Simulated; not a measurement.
# λ, α²F and ρ(T) of HfAgAu in the AlB2 type

Wanted: the electron–phonon coupling λ, α²F(ω) and the phonon-limited resistivity of HfAgAu in the AlB2 type, on meshes from cheap to dear.

Program: an electronic-structure code. Level of theory: DFT PBE, scalar-relativistic, plane waves, PAW; PAW set soft_1. Results are calculated unless marked as measured.

The structure was built from a prototype and need not be the compound's stable phase.

### 1. Starting point

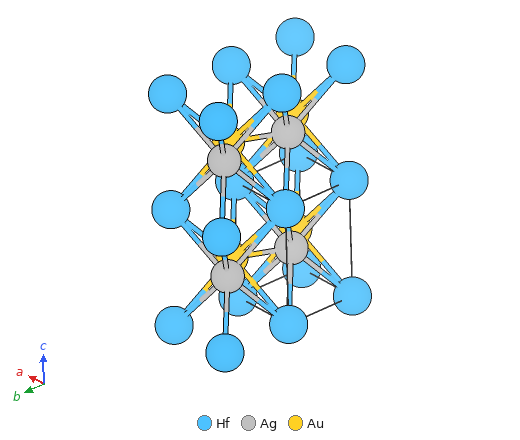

The cell as given, from a free direction (hafnium blue, silver light grey, gold yellow). 1×2×2 cells are drawn. Some periodic images of atoms are drawn too.

### 2. Rough relaxation

The start is far from rest, so a relaxation with loose thresholds does the first part.

Contents of input.yaml:

```yaml
crystal:
  lattice:
    - [3.96146, 0.0, 0.0]
    - [-1.98073, 3.43072, 0.0]
    - [0.0, 0.0, 4.15953]
  atoms:
    - { symbol: Hf, position: [0.0, 0.0, 0.0] }
    - { symbol: Ag, position: [0.33333333, 0.66666667, 0.5] }
    - { symbol: Au, position: [0.66666667, 0.33333333, 0.5] }
kpoints:
  mp_grid: { grid: [6, 6, 6] }
hamiltonian:
  xc: pbe
  pseudopotentials: { kind: paw, paw: { folder: soft_1 } }
scf:
  occupations: { method: gaussian, width: 0.1 }
output:
  forces: true
  stress: true
  eigenvalues: true
relax:
  adjacent_minimum: "off"
  f_tol: 0.05
  max_steps: 80
  cell: { stress_tol: 0.5 }
```

Run with:

```bash
dft run input.yaml --threads 4 --pin off --max-ram 12288MiB --backend cpu --events-out ev --progress --plain --runs-dir out
```

Numbers of over 12 decimals in the logs are rounded to 6 here.

The log of the run:

```text
The last accepted step is kept in <dir> (removed where the run ends without a failure and the disk answers)
Engine: dft, aarch64-unknown-linux-gnu
Pseudopotentials: kind: paw
Pseudopotential: Hf, paw, valence charge 26, recommended cutoff 420 eV (normal), soft_1/Hf.paw
Pseudopotential: Ag, paw, valence charge 19, recommended cutoff 420 eV (normal), soft_1/Ag.paw
Pseudopotential: Au, paw, valence charge 19, recommended cutoff 420 eV (normal), soft_1/Au.paw
Functional definition: PBE
  parameter kappa = 0.804
  parameter beta = 0.066725
  exchange = pbe_x(kappa = kappa, mu = beta*pi^2/3)
  correlation = pbe_c(beta = beta)
Crystal: 3 atoms, lattice volume = 56.531 Å³
Basis set: ecut = 420 eV, 1105 PW (Γ), exchange–correlation on 54×54×60 points (8 copies of the dense FFT grid, shifted against one another)
Bands: 39, of which v1, the nominal top of the filled ones, is band 32 counted from 1 (31 counted from 0)
Symmetry: 12 space group operations
Space group: P-6m2 (ITA 187), of the structure as read, at distance tolerance 3.8e-5 Å
k-points: 28 of 216 (time reversal used)
Non-local potential: Hf, projectors of the file, l = 0: 3, l = 1: 2, l = 2: 2, l = 3: 3
Non-local potential: Ag, projectors of the file, l = 0: 3, l = 1: 2, l = 2: 2, l = 3: 1
Non-local potential: Au, projectors of the file, l = 0: 3, l = 1: 2, l = 2: 2, l = 3: 1
PAW form: soft (Blöchl's): semilocal exchange-correlation on the pseudo side does not see the compensation charge
PAW one-centre angular grid: Hf, 590 points (default); XC on 64 Gauss nodes
PAW one-centre angular grid: Ag, 590 points (default); XC on 64 Gauss nodes
PAW one-centre angular grid: Au, 590 points (default); XC on 64 Gauss nodes
Initial density: superposition of atomic densities (chi_scale 0.1, normalization cell, long waves kept (reshape's long-wave potential 0.00 eV rms))
Initial wavefunctions: pseudopotential atomic-orbital guess
Functional: x = pbe(κ = 0.804, μ = 0.219515), c = pbe(β = 0.066725)
SCF iter   1: F=—  HF=-36479.679306 eV  |F-HF|=—  |Δ(HF+E_count)|=         —  Δρ=4.19e-1  dr2=2.30e2  ethr=3.10e-3  ⟨swp⟩=5.1  Hψ=3500  notcnv=0
preconditioner: auto → Kerker (q_TF=auto, 2.785 Å⁻¹)  [metal: Δε(μ)=0.047 eV  Ē_g=12.171 eV  σ=0.100 eV  W_gap=0.25  n_scr=20 (ndim 8)  ℏωp=31.2 eV  f_vac=0.000  D(μ)=5.24/eV (n_scr^D=70)]
SCF iter   2: F=—  HF=-36466.689296 eV  |F-HF|=—  |Δ(HF+E_count)|=    1.30e1  Δρ=2.01e-1  dr2=5.43e1  ethr=3.10e-3  ⟨swp⟩=3.0  Hψ=2369  notcnv=0  defer=44
SCF iter   3: F=—  HF=-36462.300545 eV  |F-HF|=—  |Δ(HF+E_count)|=    4.39e0  Δρ=6.72e-2  dr2=6.43e0  ethr=3.10e-3  ⟨swp⟩=3.0  Hψ=2300  notcnv=0  defer=45
SCF iter   4: F=—  HF=-36461.335000 eV  |F-HF|=—  |Δ(HF+E_count)|=   9.66e-1  Δρ=4.37e-2  dr2=2.60e0  ethr=3.10e-3  ⟨swp⟩=2.3  Hψ=2094  notcnv=0  defer=46
SCF iter   5: F=—  HF=-36460.947136 eV  |F-HF|=—  |Δ(HF+E_count)|=   3.88e-1  Δρ=1.93e-2  dr2=5.41e-1  ethr=3.10e-3  ⟨swp⟩=2.1  Hψ=1242  notcnv=0  defer=46
SCF iter   6: F=—  HF=-36460.847043 eV  |F-HF|=—  |Δ(HF+E_count)|=   1.00e-1  Δρ=8.08e-3  dr2=8.89e-2  ethr=8.46e-4  ⟨swp⟩=2.0  Hψ=1435  notcnv=0  defer=47
SCF iter   7: F=—  HF=-36460.830618 eV  |F-HF|=—  |Δ(HF+E_count)|=   1.64e-2  Δρ=2.61e-3  dr2=8.21e-3  ethr=1.39e-4  ⟨swp⟩=2.0  Hψ=1227  notcnv=0  defer=47
SCF iter   8: F=—  HF=-36460.829745 eV  |F-HF|=—  |Δ(HF+E_count)|=   8.72e-4  Δρ=1.67e-3  dr2=3.48e-3  ethr=1.28e-5  ⟨swp⟩=1.1  Hψ=1047  notcnv=0  defer=47
SCF iter   9: F=—  HF=-36460.828984 eV  |F-HF|=—  |Δ(HF+E_count)|=   7.61e-4  Δρ=5.64e-4  dr2=3.69e-4  ethr=5.44e-6  ⟨swp⟩=1.9  Hψ=1118  notcnv=0  defer=47
SCF iter  10: F=—  HF=-36460.828896 eV  |F-HF|=—  |Δ(HF+E_count)|=   8.82e-5  Δρ=5.99e-5  dr2=2.32e-6  ethr=5.77e-7  ⟨swp⟩=2.1  Hψ=1678  notcnv=0  defer=47
SCF iter  11: F=—  HF=-36460.828914 eV  |F-HF|=—  |Δ(HF+E_count)|=   1.79e-5  Δρ=1.56e-5  dr2=1.92e-7  ethr=3.62e-9  ⟨swp⟩=2.1  Hψ=1904  notcnv=0  defer=47
SCF iter  12: F=-36460.828914 eV  HF=-36460.828914 eV  |F-HF|=3.78e-9  |Δ(HF+E_count)|=   6.98e-9  Δρ=4.48e-6  dr2=1.41e-8  ethr=1.56e-10  ⟨swp⟩=10.7  Hψ=5134  notcnv=0
SCF 1 converged in 12 iterations: F = -36460.828914 eV  dr2 = 1.41e-8
  greatest PAW one-centre occupation: 1.002 electrons in one spin orbital (limit 2), on the Ag atom at site 1 (counted from 0), in its partial waves of l = 0
relax step   1: F+E_penalty+E_count = -36460.82891399 eV  Δ(F+E_penalty+E_count) = +0.000e0 eV  max|allowed force component| = 1.542e-16 eV/Å  Δτ_max = 0.0000 Å  P = +35.607 GPa  Ω = 56.531 Å³  (12 SCF iters, dr2 threshold 1.00e-7 eV, accepted)
Crystal: 3 atoms, lattice volume = 61.348 Å³
Basis set: ecut = 420 eV, 1183 PW (Γ), exchange–correlation on 54×54×60 points (8 copies of the dense FFT grid, shifted against one another)
Initial density: handed on by an earlier stage of this run
Initial wavefunctions: those handed on with the density
iter 1 solved again at ethr=7.33e-4 eV; its pass at ethr=3.10e-3 eV (dr2=4.69e-1 eV) is discarded
SCF iter   1: F=—  HF=-36462.440054 eV  |F-HF|=—  |Δ(HF+E_count)|=         —  Δρ=1.68e-2  dr2=4.70e-1  ethr=7.33e-4  ⟨swp⟩=1.5  Hψ=6175  notcnv=0
preconditioner: auto → Kerker (q_TF=auto, 2.748 Å⁻¹)  [metal: Δε(μ)=0.037 eV  Ē_g=14.164 eV  σ=0.100 eV  W_gap=0.20  n_scr=20 (ndim 8)  ℏωp=32.2 eV  f_vac=0.000  D(μ)=1.60/eV (n_scr^D=8)]
SCF iter   2: F=—  HF=-36462.355287 eV  |F-HF|=—  |Δ(HF+E_count)|=   8.48e-2  Δρ=7.89e-3  dr2=1.04e-1  ethr=7.33e-4  ⟨swp⟩=2.2  Hψ=1319  notcnv=0
SCF iter   3: F=—  HF=-36462.335558 eV  |F-HF|=—  |Δ(HF+E_count)|=   1.97e-2  Δρ=3.17e-3  dr2=9.44e-3  ethr=1.63e-4  ⟨swp⟩=2.0  Hψ=1724  notcnv=0  defer=1
SCF iter   4: F=—  HF=-36462.330001 eV  |F-HF|=—  |Δ(HF+E_count)|=   5.56e-3  Δρ=1.97e-3  dr2=2.56e-3  ethr=1.47e-5  ⟨swp⟩=2.4  Hψ=2020  notcnv=0  defer=1
SCF iter   5: F=—  HF=-36462.329736 eV  |F-HF|=—  |Δ(HF+E_count)|=   2.66e-4  Δρ=6.33e-4  dr2=6.15e-4  ethr=4.01e-6  ⟨swp⟩=2.0  Hψ=1881  notcnv=0  defer=1
SCF iter   6: F=—  HF=-36462.329545 eV  |F-HF|=—  |Δ(HF+E_count)|=   1.91e-4  Δρ=3.32e-4  dr2=9.65e-5  ethr=9.61e-7  ⟨swp⟩=2.5  Hψ=1842  notcnv=0  defer=1
SCF iter   7: F=—  HF=-36462.329542 eV  |F-HF|=—  |Δ(HF+E_count)|=   2.92e-6  Δρ=1.28e-4  dr2=1.71e-5  ethr=1.51e-7  ⟨swp⟩=2.0  Hψ=1841  notcnv=0  defer=1
SCF iter   8: F=—  HF=-36462.329541 eV  |F-HF|=—  |Δ(HF+E_count)|=   1.18e-6  Δρ=7.40e-5  dr2=5.27e-6  ethr=2.68e-8  ⟨swp⟩=2.0  Hψ=1909  notcnv=0  defer=1
SCF iter   9: F=—  HF=-36462.329540 eV  |F-HF|=—  |Δ(HF+E_count)|=   1.14e-6  Δρ=4.66e-5  dr2=2.20e-6  ethr=8.23e-9  ⟨swp⟩=2.0  Hψ=1833  notcnv=0  defer=1
[...]
SCF iter   5: F=—  HF=-36463.103871 eV  |F-HF|=—  |Δ(HF+E_count)|=   7.82e-5  Δρ=1.96e-4  dr2=3.62e-5  ethr=2.86e-7  ⟨swp⟩=3.0  Hψ=2047  notcnv=0
SCF iter   6: F=—  HF=-36463.103865 eV  |F-HF|=—  |Δ(HF+E_count)|=   6.27e-6  Δρ=1.11e-4  dr2=6.72e-6  ethr=5.66e-8  ⟨swp⟩=2.0  Hψ=1944  notcnv=0
SCF iter   7: F=—  HF=-36463.103862 eV  |F-HF|=—  |Δ(HF+E_count)|=   2.41e-6  Δρ=3.60e-5  dr2=5.54e-7  ethr=1.05e-8  ⟨swp⟩=3.5  Hψ=2758  notcnv=0
SCF iter   8: F=-36463.103862 eV  HF=-36463.103862 eV  |F-HF|=2.03e-8  |Δ(HF+E_count)|=   1.68e-7  Δρ=9.33e-6  dr2=6.14e-8  ethr=4.69e-10  ⟨swp⟩=7.1  Hψ=5533  notcnv=0
SCF 3 converged in 8 iterations: F = -36463.103862 eV  dr2 = 6.14e-8
relax step   3: F+E_penalty+E_count = -36463.10386228 eV  Δ(F+E_penalty+E_count) = -7.743e-1 eV  max|allowed force component| = 7.401e-17 eV/Å  Δτ_max = 0.0000 Å  P = +5.281 GPa  Ω = 61.894 Å³  energy of the carried Pulay correction = -2.924e-3 eV  (8 SCF iters, dr2 threshold 3.00e-7 eV, accepted)
[... from here on, the SCF cycles and remarks between the steps are left out ...]
relax step   4: F+E_penalty+E_count = -36463.65040160 eV  Δ(F+E_penalty+E_count) = -5.465e-1 eV  max|allowed force component| = 1.187e-16 eV/Å  Δτ_max = 0.0000 Å  P = +1.811 GPa  Ω = 61.298 Å³  energy of the carried Pulay correction = -2.746e-3 eV  (9 SCF iters, dr2 threshold 3.00e-7 eV, accepted)
relax step   5: F+E_penalty+E_count = -36464.05982330 eV  Δ(F+E_penalty+E_count) = -4.094e-1 eV  max|allowed force component| = 9.560e-17 eV/Å  Δτ_max = 0.0000 Å  P = +0.486 GPa  Ω = 59.957 Å³  energy of the carried Pulay correction = -2.182e-3 eV  (10 SCF iters, dr2 threshold 3.00e-7 eV, accepted)
relax step   6: F+E_penalty+E_count = -36464.38070373 eV  Δ(F+E_penalty+E_count) = -3.209e-1 eV  max|allowed force component| = 6.785e-17 eV/Å  Δτ_max = 0.0000 Å  P = +0.855 GPa  Ω = 58.157 Å³  energy of the carried Pulay correction = -1.363e-3 eV  (10 SCF iters, dr2 threshold 3.00e-7 eV, accepted)
relax step   7: F+E_penalty+E_count = -36464.60357313 eV  Δ(F+E_penalty+E_count) = -2.229e-1 eV  max|allowed force component| = 6.337e-17 eV/Å  Δτ_max = 0.0000 Å  P = +1.116 GPa  Ω = 56.351 Å³  energy of the carried Pulay correction = -5.124e-4 eV  (10 SCF iters, dr2 threshold 3.00e-7 eV, accepted)
relax step   8: F+E_penalty+E_count = -36464.67445163 eV  Δ(F+E_penalty+E_count) = -7.088e-2 eV  max|allowed force component| = 6.014e-17 eV/Å  Δτ_max = 0.0000 Å  P = +2.569 GPa  Ω = 54.601 Å³  energy of the carried Pulay correction = +3.366e-4 eV  (10 SCF iters, dr2 threshold 3.00e-7 eV, accepted)
relax step   9: F+E_penalty+E_count = -36464.68498376 eV  Δ(F+E_penalty+E_count) = -1.053e-2 eV  max|allowed force component| = 5.705e-17 eV/Å  Δτ_max = 0.0000 Å  P = -1.297 GPa  Ω = 56.247 Å³  energy of the carried Pulay correction = -5.307e-4 eV  (10 SCF iters, dr2 threshold 3.00e-7 eV, accepted)
relax step  10: F+E_penalty+E_count = -36464.68858748 eV  Δ(F+E_penalty+E_count) = -3.604e-3 eV  max|allowed force component| = 4.626e-17 eV/Å  Δτ_max = 0.0000 Å  P = -0.029 GPa  Ω = 55.694 Å³  energy of the carried Pulay correction = -2.402e-4 eV  (7 SCF iters, dr2 threshold 3.00e-7 eV, accepted)
relax step  11: F+E_penalty+E_count = -36464.73418370 eV  Δ(F+E_penalty+E_count) = -4.560e-2 eV  max|allowed force component| = 6.014e-17 eV/Å  Δτ_max = 0.0000 Å  P = +1.421 GPa  Ω = 55.694 Å³  stress off target by 2.20e0 GPa  SCF on the basis re-selected at this cell (its energy is not comparable with the rows above)  (8 SCF iters)
relax step  12: F+E_penalty+E_count = -36464.73936167 eV  Δ(F+E_penalty+E_count) = -5.178e-3 eV  max|allowed force component| = 4.395e-17 eV/Å  Δτ_max = 0.0000 Å  P = +0.137 GPa  Ω = 56.170 Å³  energy of the carried Pulay correction = -2.341e-4 eV  (7 SCF iters, dr2 threshold 3.00e-7 eV, accepted)
iter 1 solved again at ethr=5.54e-9 eV; its pass at ethr=3.10e-3 eV (dr2=3.54e-6 eV) is discarded
SCF iter   1: F=—  HF=-36464.739550 eV  |F-HF|=—  |Δ(HF+E_count)|=         —  Δρ=9.67e-5  dr2=1.68e-7  ethr=5.54e-9  ⟨swp⟩=4.1  Hψ=7335  notcnv=0
preconditioner: auto → Kerker (q_TF=auto, 2.788 Å⁻¹)  [metal: Δε(μ)=0.022 eV  Ē_g=14.409 eV  σ=0.100 eV  W_gap=0.12  n_scr=26 (ndim 8)  ℏωp=33.6 eV  f_vac=0.000  D(μ)=2.14/eV (n_scr^D=8)]
SCF iter   2: F=—  HF=-36464.739562 eV  |F-HF|=—  |Δ(HF+E_count)|=   1.18e-5  Δρ=4.94e-5  dr2=5.53e-8  ethr=2.63e-10  ⟨swp⟩=2.3  Hψ=1876  notcnv=0
SCF iter   3: F=—  HF=-36464.739566 eV  |F-HF|=—  |Δ(HF+E_count)|=   3.72e-6  Δρ=1.66e-5  dr2=1.19e-8  ethr=8.64e-11  ⟨swp⟩=2.0  Hψ=1892  notcnv=0
SCF iter   4: F=-36464.739566 eV  HF=-36464.739566 eV  |F-HF|=1.46e-10  |Δ(HF+E_count)|=   4.51e-7  Δρ=1.52e-6  dr2=1.02e-9  ethr=4.69e-12  ⟨swp⟩=4.2  Hψ=4751  notcnv=0
SCF 13 converged in 4 iterations: F = -36464.739566 eV  dr2 = 1.02e-9
relax step  13: F+E_penalty+E_count = -36464.73956626 eV  Δ(F+E_penalty+E_count) = -2.046e-4 eV  max|allowed force component| = 3.932e-17 eV/Å  Δτ_max = 0.0000 Å  P = +0.136 GPa  Ω = 56.170 Å³  stress off target by 2.39e-1 GPa  SCF on the basis re-selected at this cell (its energy is not comparable with the rows above)  (4 SCF iters)
basis re-selected at this cell: Δ(F+E_penalty+E_count) = -2.046e-4 eV, ΔP = -0.002 GPa vs the last step (what re-selecting the basis moved, of the pressure what is left beyond the Pulay correction that the steps carried, after the strain that the cell walked since its last selection, with what the two solves' SCF thresholds leave and, on support functions, any second-order correction that the steps lacked; it is no m [...]
SCF converged after 4 iterations
Free energy (F): -36464.739566 eV
Harris-Foulkes:  -36464.739566 eV  (|F-HF|=1.46e-10)
Internal energy: -36464.728872 eV  (E = F + TS)
E sigma→0 (E₀):  -36464.734219 eV
Entropy (-TS):   -0.010694 eV (-3.565 meV/atom)
Fermi energy:    18.841226 eV
--- Per-component energies (eV) ---
  E_band       = -464.145564
  E_kinetic    = 1449.310248
  E_local      = -10104.215219  (includes V_loc(G=0)·N_el)
  E_nonlocal   = 184.396753
  E_hartree    = 4836.018344
  E_xc         = -641.572153
  E_vxc        = -718.652025  (∫ρ·V_xc dr)
  E_paw        = -21379.306992  (= ΣΔE_a)
  E_vpaw       = -947.025419  (= ΣTr[D̂ρ^β])
  E_aug_tail   = 0.002083  (compensation charges beyond the density's cutoff)
  E_ewald      = -10809.361935
  E_smearing   = -0.010694  (= −TS)
  E_closure    = 0.000000  (closes the sum)
  Σ components = -36464.739566   (vs F -36464.739566, Δ=0.00e0)
--- Forces (eV/Å), atoms counted from 1 ---
  atom   1  Hf     0.00000000    -0.00000000     0.00000000
  atom   2  Ag    -0.00000000     0.00000000     0.00000000
  atom   3  Au    -0.00000000     0.00000000     0.00000000
  max |Σ_I F_I| component: 3.47e-17 eV/Å
--- Stress (GPa, compression-positive) ---
        0.238931       0.000000       0.000000
        0.000000       0.238931       0.000000
        0.000000       0.000000      -0.071351
  P = ⅓ Tr σ = 0.1355 GPa (1.355 kbar)
--- Band table (eV; the first three rows and the last of 28) ---
  k-point 0: bands = [... 28 lower, 15.4650, 15.4650, 17.7230, 17.9465, 17.9465, 22.4986, 23.1869, 23.1869, ... 3 higher]
  k-point 1: bands = [... 28 lower, 15.1580, 15.1580, 18.7489, 18.8589, 18.8589, 21.7592, 21.7592, 22.6216, ... 3 higher]
  k-point 2: bands = [... 28 lower, 14.6936, 15.5633, 19.9691, 20.3958, 20.3958, 20.7222, 20.7222, 23.1849, ... 3 higher]
  k-point 27: bands = [... 28 lower, 16.0138, 17.4274, 17.8865, 18.8371, 19.0254, 20.0675, 22.0197, 23.2816, ... 3 higher]
--- Relaxed structure (11 steps of the walk, 11 accepted, 2 SCFs on fresh bases) ---
  F+E_penalty+E_count = -36464.73956626 eV   max|allowed force component| = 3.932e-17 eV/Å   (the final SCF, on the basis selected at the relaxed cell)
  cell:  # Å, volume = 56.1695 Å³
    - [4.698325, 0, 0.0]
    - [-2.349163, 4.068869, 0.0]
    - [0.0, 0.0, 2.938218]
  atoms:
    - { symbol: Hf, position: [0, 0, 0.0] }
    - { symbol: Ag, position: [0.333333, 0.666667, 0.500000] }
    - { symbol: Au, position: [0.666667, 0.333333, 0.500000] }
```

Wall time 25 s (4 threads of Arm Neoverse V2, shared host); peak memory 0.4 GiB.

Relaxation path:

```
step  energy less that of the first step (eV)  largest force component (eV/Å)  pressure (GPa)  volume (Å³)
   1                                   0.0000                          0.0000           35.61        56.53
   2                                  -1.5006                          0.0000           12.43        61.35
   3                                  -2.2749                          0.0000            5.28        61.89
   4                                  -2.8215                          0.0000            1.81        61.30
   5                                  -3.2309                          0.0000            0.49        59.96
   6                                  -3.5518                          0.0000            0.86        58.16
   7                                  -3.7747                          0.0000            1.12        56.35
   8                                  -3.8455                          0.0000            2.57        54.60
   9                                  -3.8561                          0.0000           -1.30        56.25
  10                                  -3.8597                          0.0000           -0.03        55.69
 11*                                  -3.9053                          0.0000            1.42        55.69
  12                                  -3.9104                          0.0000            0.14        56.17
 13*                                  -3.9107                          0.0000            0.14        56.17
```

Relaxation steps marked * repeat the geometry before them on a plane-wave basis chosen anew for their cell, so energy and pressure can jump there.

Forces are held to the 12 operations that the run works with; a distortion that breaks them can't arise in this run.

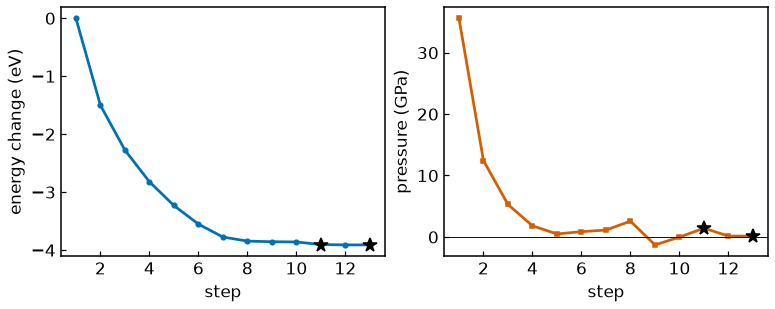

Energy and pressure along the relaxation. Stars mark steps on a basis chosen anew.

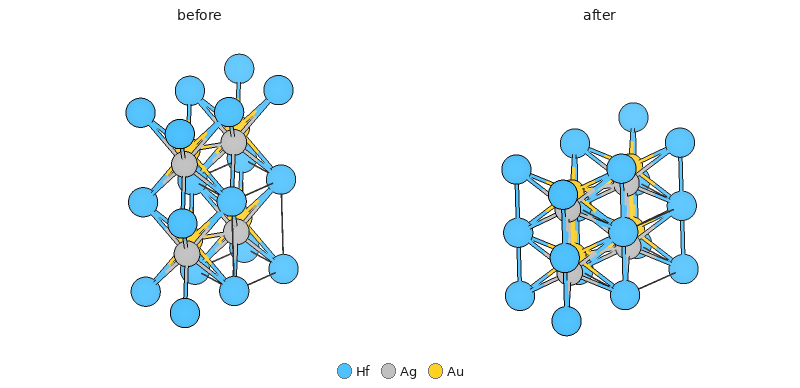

Before and after, at one scale.

| cell as run | before | after | change |
| --- | --- | --- | --- |
| a (Å) | 3.961 | 4.698 | +18.6 % |
| b (Å) | 3.961 | 4.698 | +18.6 % |
| c (Å) | 4.160 | 2.938 | -29.4 % |
| volume (Å³/atom) | 18.84 | 18.72 | -0.6 % |

Final coordinates:

```cif
data_structure
_symmetry_space_group_name_H-M 'P 1'
_symmetry_Int_Tables_number 1
_cell_length_a 4.6983
_cell_length_b 4.6983
_cell_length_c 2.9382
_cell_angle_alpha 90.000
_cell_angle_beta 90.000
_cell_angle_gamma 120.000
_cell_volume 56.17
loop_
_atom_site_label
_atom_site_type_symbol
_atom_site_fract_x
_atom_site_fract_y
_atom_site_fract_z
_atom_site_occupancy
Hf1 Hf 0.00000 0.00000 0.00000 1
Ag2 Ag 0.33333 0.66667 0.50000 1
Au3 Au 0.66667 0.33333 0.50000 1
```

This step gave:

| Quantity | Value |
| --- | --- |
| pressure | 0.1355 GPa |
| volume per atom | 18.72 Å³/atom |
| metallic on mesh | yes |
| gap on the k-mesh | 0 eV |

The largest force is now zero by symmetry and the largest stress component 0.24 GPa.

### 3. Relaxing cell and atoms

The structure is brought to rest under this functional.

input.yaml, the sections that differ from step 2:

```yaml
crystal:
  lattice:
    - [4.6983253256, 0.0, 0.0]
    - [-2.3491626628, 4.0688690873, 0.0]
    - [0.0, 0.0, 2.9382183018]
  atoms:
    - { symbol: Hf, position: [0.0, 0.0, 0.0] }
    - { symbol: Ag, position: [0.3333333333, 0.6666666667, 0.5] }
    - { symbol: Au, position: [0.6666666667, 0.3333333333, 0.5] }
kpoints:
  mp_grid: { grid: [9, 9, 10] }
relax:
  adjacent_minimum: "off"
  f_tol: 0.005
  max_steps: 80
  cell: { stress_tol: 0.05 }
# hamiltonian, scf, output: as in step 2
```

The log of the run:

```text
[the first part of the log is left out]
  E_vxc        = -718.825029  (∫ρ·V_xc dr)
  E_paw        = -21379.289905  (= ΣΔE_a)
  E_vpaw       = -947.019956  (= ΣTr[D̂ρ^β])
  E_aug_tail   = 0.002061  (compensation charges beyond the density's cutoff)
  E_ewald      = -10818.804906
  E_smearing   = -0.010502  (= −TS)
  E_closure    = 0.000000  (closes the sum)
  Σ components = -36464.787072   (vs F -36464.787072, Δ=0.00e0)
[...]
--- Stress (GPa, compression-positive) ---
       -0.001894      -0.000000      -0.000000
       -0.000000      -0.001894       0.000000
       -0.000000       0.000000      -0.000117
  P = ⅓ Tr σ = -0.0013 GPa (-0.013 kbar)
--- Band table (eV; the first three rows and the last of 72) ---
[...]
--- Relaxed structure (5 steps of the walk, 5 accepted, 1 SCFs on fresh bases) ---
[...]
cell:  # Å, volume = 56.0178 Å³
    - [4.724261, 0, 0.0]
    - [-2.362130, 4.091330, 0.0]
    - [0.0, 0.0, 2.898196]
  atoms:
    - { symbol: Hf, position: [0, 0, 0.0] }
    - { symbol: Ag, position: [0.333333, 0.666667, 0.5] }
    - { symbol: Au, position: [0.666667, 0.333333, 0.5] }
```

The job ended after 23 s (4 threads; peak memory 0.47 GiB; 87 s of CPU time).

The steps of the relaxation:

```csv
step,energy less that of the first step (eV),largest force component (eV/Å),pressure (GPa),volume (Å³)
1,0.0000,0.0000,-0.04,56.17
2,-0.0049,0.0000,0.31,55.84
3,-0.0062,0.0000,-0.27,56.13
4,-0.0063,0.0000,0.19,55.94
5,-0.0064,0.0000,0.00,56.02
6,-0.0063,0.0000,0.00,56.02
```

The log counts 1 steps on a newly chosen plane-wave basis, not all of them marked here; energy and pressure can jump at such steps.

```csv
"conventional cell, symmetrised",before,after,change
a (Å),4.698,4.724,+0.6 %
b (Å),4.698,4.724,+0.6 %
c (Å),2.938,2.898,-1.4 %
volume (Å³/atom),18.72,18.67,-0.3 %
```

Final coordinates:

```
Hf Ag Au
1.0
     4.72426    0.00000    0.00000
    -2.36213    4.09133    0.00000
     0.00000    0.00000    2.89820
Hf Ag Au
1 1 1
Direct
  0.00000 0.00000 0.00000
  0.33333 0.66667 0.50000
  0.66667 0.33333 0.50000
```

This step gave:

```yaml
pressure: -0.001302 GPa
volume_per_atom: 18.67 Å³/atom
```

The largest force is now zero by symmetry and the largest stress component 0.0019 GPa.

[end of part 1 of 3]

[Logs are printed without paths, hosts, clocks, repeated set-up lines and the standing remarks that a program may print on its own settings, such as how far it seeks lower states.]

[Hosts, paths, dates, database ids (printed as entryN), source tags and the programs' standing remarks are cut or masked in the printed files.]
